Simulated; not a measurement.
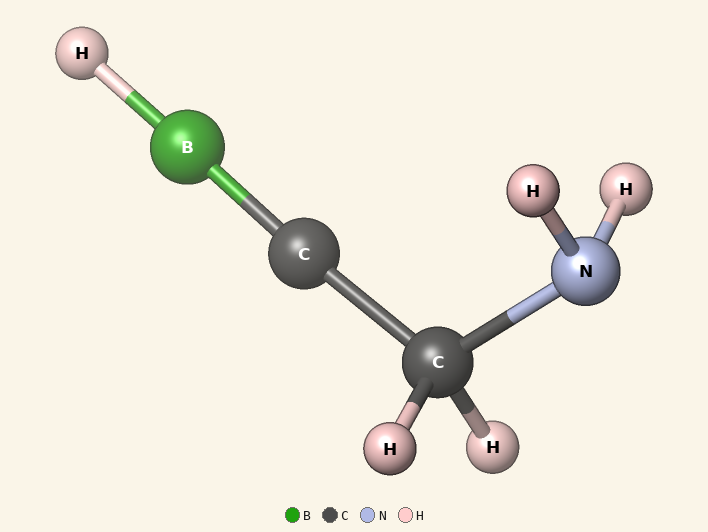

Distant atoms are faded towards the background colour. The species has charge −1 and is a spin singlet. The computed structure is the end point of a PBE0-D4/def2-TZVPD optimisation. No frequency run is at hand to confirm it as a minimum.

### List the symmetry elements and name the point group.

It has 1 mirror plane, so the point group is Cs. The group has 2 operations. The geometry is achiral, and symmetry allows a dipole moment.

Timing: the PBE0-D4/def2-TZVPD run behind this (9 atoms in its input) needed 14 s (wall time) on 2 threads of Intel Xeon 6975P-C. The host was shared with other jobs. The program was a development build.
